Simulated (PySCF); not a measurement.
# MP2/STO-3G run of SiH4S (sulfanylsilane)

Aim: the vertical ionisation energy of SiH4S (sulfanylsilane) at MP2/STO-3G, from 2 runs. Input form: a Python script.

Program for the calculation: PySCF 2.14.0.

6 further runs of the same task are left out: 6 set aside as unsound or not needed.

## 1. The system as given

SiH4S: 6 atoms, total charge 0, spin state singlet. As SMILES, `[SiH3]S`. The coordinates come from a PBE0-D4/def2-TZVP relaxation.

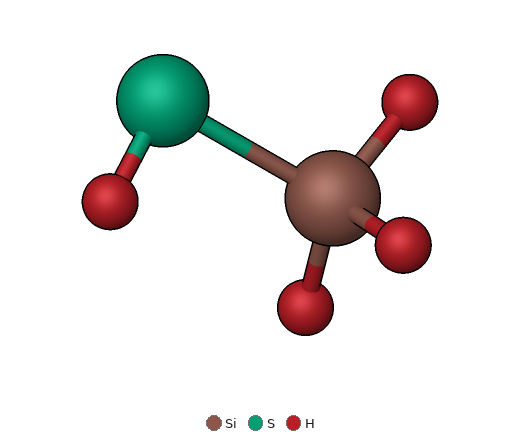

The structure, seen from a chosen angle (silicon brown, sulfur teal, hydrogen red).

## 2. The energy at MP2/STO-3G

The input, input.xyz:

```xyz
6

Si    -0.169800    -0.263400    -0.436000
S      0.907300    -0.012600     1.392800
H     -1.629800    -0.074300    -0.241600
H      0.108600    -1.658300    -0.852500
H      0.299800     0.681200    -1.481100
H      0.526100     1.263300     1.572300
```

The input, input.py:

```python
from pyscf import gto, scf, mp

mol = gto.Mole()
mol.atom = 'input.xyz'
mol.max_memory = 1860
mol.basis = 'sto-3g'
mol.verbose = 4
mol.spin = 0
mol.build()

myscf = scf.RHF(mol)
myscf.conv_tol = 1e-10
myscf.kernel()
if not myscf.converged:
    myscf = myscf.newton().run(myscf.mo_coeff, myscf.mo_occ)

pt = mp.MP2(myscf, frozen=10).run()
energy = pt.e_tot
print('E = %.10f Eh' % energy)
```

On the command line:

```
$ OMP_NUM_THREADS=1 python input.py
```

What it wrote:

```text
PySCF version 2.14.0

[INPUT] num. atoms = 6
[INPUT] num. electrons = 34
[INPUT] charge = 0
[INPUT] spin (= nelec alpha-beta = 2S) = 0
[INPUT] symmetry False subgroup None
[INPUT] Mole.unit = angstrom
[INPUT] Symbol           X                Y                Z      unit          X                Y                Z       unit  Magmom
[INPUT]  1 Si    -0.169800000000  -0.263400000000  -0.436000000000 AA   -0.320875495951  -0.497753861210  -0.823920590310 Bohr   0.0
[INPUT]  2 S      0.907300000000  -0.012600000000   1.392800000000 AA    1.714548512818  -0.023810549170   2.632010546294 Bohr   0.0
[INPUT]  3 H     -1.629800000000  -0.074300000000  -0.241600000000 AA   -3.079875637816  -0.140406651055  -0.456557831695 Bohr   0.0
[INPUT]  4 H      0.108600000000  -1.658300000000  -0.852500000000 AA    0.205224257128  -3.133732832366  -1.610991521192 Bohr   0.0
[INPUT]  5 H      0.299800000000   0.681200000000  -1.481100000000 AA    0.566539892145   1.287281436054  -2.798873363093 Bohr   0.0
[INPUT]  6 H      0.526100000000   1.263300000000   1.572300000000 AA    0.994184914134   2.387291013163   2.971216385654 Bohr   0.0

nuclear repulsion = 89.2386347018964
number of shells = 14
number of NR pGTOs = 66
number of NR cGTOs = 22
basis = sto-3g
ecp = {}

******** <class 'pyscf.scf.hf.RHF'> ********
method = RHF
initial guess = minao
damping factor = 0
level_shift factor = 0
DIIS = <class 'pyscf.scf.diis.CDIIS'>
diis_start_cycle = 1
diis_space = 8
diis_damp = 0
SCF conv_tol = 1e-10
SCF conv_tol_grad = None
SCF max_cycles = 50
direct_scf = True
direct_scf_tol = 1e-13
Set gradient conv threshold to 1e-05
Initial guess from minao.
init E= -680.473603953962
  HOMO = -0.264662129029089  LUMO = 0.24668026553679  gap/eV = 13.91434
cycle= 1 E= -681.076213338091  delta_E= -0.603  |g|= 0.255  |ddm|= 2.56
  HOMO = -0.202261637551114  LUMO = 0.404182713119131  gap/eV = 16.50219
cycle= 2 E= -681.109836676893  delta_E= -0.0336  |g|= 0.0429  |ddm|= 0.583
  HOMO = -0.259984477887156  LUMO = 0.399027387319774  gap/eV = 17.93263
cycle= 3 E= -681.110651909672  delta_E= -0.000815  |g|= 0.00899  |ddm|= 0.0854
  HOMO = -0.26179984432778  LUMO = 0.397692195029553  gap/eV = 17.94569
cycle= 4 E= -681.110712162424  delta_E= -6.03e-05  |g|= 0.00128  |ddm|= 0.0267
  HOMO = -0.261579040718763  LUMO = 0.398268701511702  gap/eV = 17.95537
cycle= 5 E= -681.110713467705  delta_E= -1.31e-06  |g|= 0.000233  |ddm|= 0.00407
  HOMO = -0.261670515709194  LUMO = 0.398256027633427  gap/eV = 17.95752
cycle= 6 E= -681.110713513291  delta_E= -4.56e-08  |g|= 2.34e-05  |ddm|= 0.000814
  HOMO = -0.261677372255472  LUMO = 0.39825634357457  gap/eV = 17.95771
cycle= 7 E= -681.110713513725  delta_E= -4.34e-10  |g|= 3.57e-06  |ddm|= 7.87e-05
  HOMO = -0.261675945171889  LUMO = 0.398256509547037  gap/eV = 17.95768
cycle= 8 E= -681.110713513736  delta_E= -1.08e-11  |g|= 3.9e-07  |ddm|= 1.37e-05
  HOMO = -0.261675865508027  LUMO = 0.398256587942114  gap/eV = 17.95768
Extra cycle  E= -681.110713513736  delta_E= -4.55e-13  |g|= 1.27e-07  |ddm|= 9.96e-07
converged SCF energy = -681.110713513736

******** <class 'pyscf.mp.mp2.RMP2'> ********
nocc = 7, nmo = 12
frozen orbitals 10
E(RMP2) = -681.175471824421  E_corr = -0.0647583106841284
E(SCS-RMP2) = -681.186070879455  E_corr = -0.0753573657183153
E_corr(same-spin) = -0.00271454665689095
E_corr(oppo-spin) = -0.0620437640272375
E = -681.1754718244 Eh
```

Run time: 0.62 s. Hardware: 1 thread of Arm Neoverse V2, shared host; peak memory 0.12 GiB.

## 3. The doublet cation at the same level

The input, calc.py:

```python
from pyscf import gto, mp

system = gto.M(
    atom='''
Si    -0.320875    -0.497754    -0.823921
S      1.714549    -0.023811     2.632011
H     -3.079876    -0.140407    -0.456558
H      0.205224    -3.133733    -1.610992
H      0.566540     1.287281    -2.798873
H      0.994185     2.387291     2.971216
''',
    verbose=3,
    spin=1,
    charge=1,
    max_memory=1860,
    unit='bohr',
    basis='sto-3g',
)

mf = system.UHF()
mf.conv_tol = 1e-10
mf.kernel()
if not mf.converged:
    mf = mf.newton().run(mf.mo_coeff, mf.mo_occ)

pt = mp.MP2(mf, frozen=10).run()
etot = pt.e_tot
print('E = %.10f Eh' % etot)
```

On the command line:

```
$ OMP_NUM_THREADS=1 python calc.py
```

What it wrote:

```text
converged SCF energy = -680.895296375383  <S^2> = 0.75697291  2S+1 = 2.0069608
E(UMP2) = -680.957131969965  E_corr = -0.0618355945811151
E(SCS-UMP2) = -680.967442112069  E_corr = -0.0721457366859312
E = -680.9571319700 Eh
```

Run time: 0.62 s. Hardware: 1 thread of Arm Neoverse V2, shared host; peak memory 0.12 GiB.

## 4. Summary of results

Level: MP2/STO-3G, 10 core orbitals frozen.

```
                                                                  quantity          value
                                               singlet SiH4S: total energy  -681.17547 Eh
                       singlet SiH4S: dipole moment (Hartree–Fock density)         1.19 D
                        singlet SiH4S: HOMO energy (Hartree–Fock orbitals)       -7.12 eV
                        singlet SiH4S: LUMO energy (Hartree–Fock orbitals)       10.84 eV
                      singlet SiH4S: HOMO–LUMO gap (Hartree–Fock orbitals)       17.96 eV
               singlet SiH4S: correlation energy (10 core orbitals frozen)      -64.8 mEh
                                              doublet cation: total energy  -680.95713 Eh
doublet cation: HOMO energy (Hartree–Fock orbitals) (highest over α and β)      -17.49 eV
 doublet cation: LUMO energy (Hartree–Fock orbitals) (lowest over α and β)       -4.61 eV
              doublet cation: correlation energy (10 core orbitals frozen)      -61.8 mEh
                         doublet cation: ⟨S²⟩ of the reference determinant          0.757
                        vertical ionisation energy (to the doublet cation)       5.941 eV
```

In words: The vertical ionisation energy comes to 5.94 eV (573 kJ/mol). In a minimal basis such a difference can be off by several eV, whatever the method.
